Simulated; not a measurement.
**SmO5: what a guessed cell relaxes into**

The task: take a trial cell of SmO5 to zero force and stress.

Computed with an electronic-structure code (DFT PBE, scalar-relativistic, plane waves, PAW; 4f electrons in the core of a trivalent norm-conserving potential, unless a step's input says otherwise).

## Step 1: The starting structure

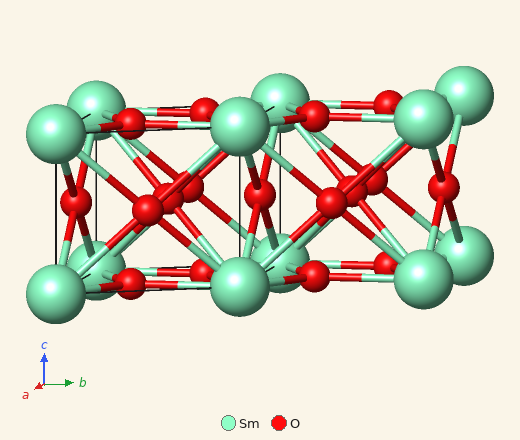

Start, viewed slightly off an axis; samarium green, oxygen red. 1×2×1 cells are drawn. Atoms on the faces are drawn again on the opposite ones.

Structure file:

```
Sm O
1.0
     4.73323    0.00000    0.00000
    -2.36661    4.09910    0.00000
     0.00000    0.00000    3.95111
Sm O
1 5
Direct
  0.00000 0.00000 0.00000
  0.33333 0.66667 0.00000
  0.66667 0.33333 0.00000
  0.50000 0.00000 0.50000
  0.50000 0.50000 0.50000
  0.00000 0.50000 0.50000
```

Recipe of the guess: species swapped into a database cell of DyRh5 (P6/mmm, No. 191), with Sm on the Dy sites and O on the Rh sites. Its size is a rough estimate.

## Step 2: A first look at the guess

File input.yaml:

```yaml
crystal:
  lattice:
    - [4.73322924, 0.0, 0.0]
    - [-2.36661462, 4.09909676, 0.0]
    - [0.0, 0.0, 3.95110562]
  atoms:
    - { symbol: Sm, position: [0.0, 0.0, 0.0] }
    - { symbol: O, position: [0.33333333, 0.66666667, 0.0] }
    - { symbol: O, position: [0.66666667, 0.33333333, 0.0] }
    - { symbol: O, position: [0.5, 0.0, 0.5] }
    - { symbol: O, position: [0.5, 0.5, 0.5] }
    - { symbol: O, position: [0.0, 0.5, 0.5] }
basis:
  ecutwfc: 690
kpoints:
  mp_grid: { grid: [6, 6, 4] }
hamiltonian:
  xc: pbe
  pseudopotentials:
    kind: paw
    paw: { Sm: "pseudopotentials/pbe/nc/lanthanide_3plus/Sm.nc.paw" }
scf:
  occupations: { method: gaussian, width: 0.1 }
  lower_state_search: "off"
output:
  forces: true
  stress: true
  eigenvalues: true
```

Command:

```console
$ dft run input.yaml --threads 1 --pin off --max-ram 2560MiB --backend cpu --events-out ev --progress --plain --runs-dir out
```

Output (excerpt; [...] marks lines left out):

```text
[...]
SCF converged after 10 iterations
Free energy (F): -3913.238734 eV
[...]
E sigma→0 (E₀):  -3913.221236 eV
Entropy (-TS):   -0.034997 eV (-5.833 meV/atom)
Fermi energy:    6.231527 eV
[...]
--- Forces (eV/Å), atoms counted from 1 ---
  atom   1  Sm     0.00000000    -0.00000000     0.00000000
  atom   2  O      0.00000000     0.00000000     0.00000000
  atom   3  O      0.00000000    -0.00000000     0.00000000
  atom   4  O      0.00000000     0.00000000     0.00000000
  atom   5  O      0.00000000     0.00000000     0.00000000
  atom   6  O      0.00000000    -0.00000000     0.00000000
[...]
--- Stress (GPa, compression-positive) ---
      -24.373174       0.000000       0.000000
        0.000000     -24.373174       0.000000
        0.000000       0.000000     -12.788051
  P = ⅓ Tr σ = -20.5115 GPa (-205.115 kbar)
--- Band table (eV; the first three rows and the last of 21) ---
  k-point 0: bands = ["-34.8302", "-14.1417", "-13.8799", "-13.8799", "-12.3169", "-9.7250", "-9.7250", "-9.6869", "-9.4514", "1.6925", "2.0617", "2.8566", "2.8566", "3.5064", "3.5064", "4.9547", "4.9651", "4.9651", "5.8036", "5.8036", "6.4106", "7.0971", "7.0971", "7.5356", "7.9768", [...]
[...]
```

Run time: 6.4 s. Hardware: 1 thread of Arm Neoverse V1, shared host; peak memory 0.36 GiB.

From the probe: pressure -20.5 GPa, largest force 0.00 eV/Å, gap on this mesh none (metal). A cheap, loose relaxation comes first.

[end of part 1 of 4]
